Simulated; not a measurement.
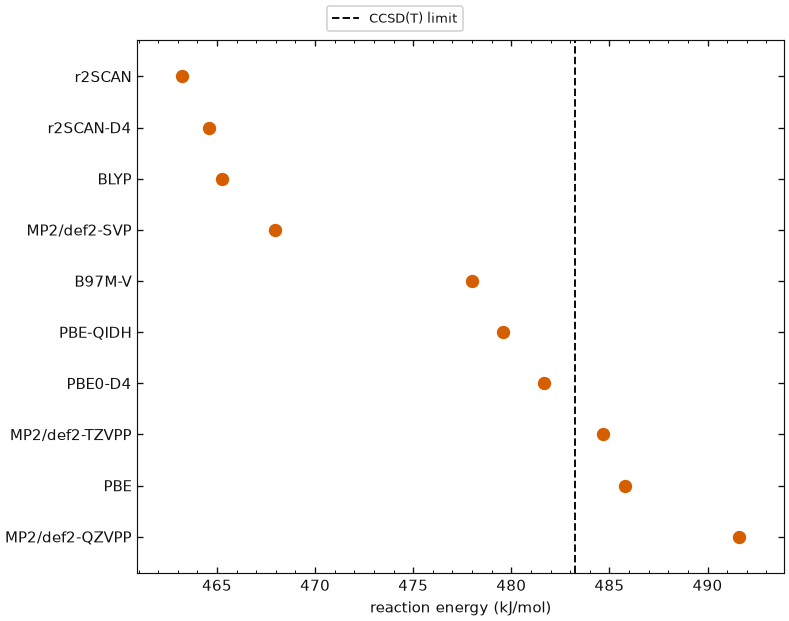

Electronic reaction energy of C₂H₆AlFO (C[O][Al]([CH3])[F]) → CH₄AlFO (C[O][AlH][F]) + CH₂ ([CH2]) [triplet] (SMILES in brackets) at several levels (functionals in def2-TZVPP unless a basis is named), isolated molecules at PBE0-D4 triple-zeta geometries, minima by their frequencies, no zero-point or thermal terms. The line is frozen-core CCSD(T) at the basis limit (MP2 extrapolated from triple and quadruple zeta, plus CCSD(T) less MP2 in a smaller set). PBE-QIDH holds a correlation term that converges slowly with the basis, so part of the distance to the limit is basis error. No dispersion term is added to r2SCAN, BLYP, PBE-QIDH and PBE. The distance of MP2/def2-SVP, MP2/def2-TZVPP and MP2/def2-QZVPP to the limit includes basis error. The limit lies 12.3 kJ/mol from CCSD(T)/def2-TZVPP, so the line itself is uncertain by a part of that.

> Which level comes closest to the line (CCSD(T) limit), and which misses most?

Closest MP2/def2-TZVPP (484.7 kJ/mol), against 483.3 kJ/mol; farthest r2SCAN (463.2 kJ/mol).

> What range do the values span, the line included?

From 463.2 kJ/mol (r2SCAN) to 491.6 kJ/mol (MP2/def2-QZVPP).

Known limits of this run: one conformer of each flexible molecule; other spin states of the triplet species weren't compared here.
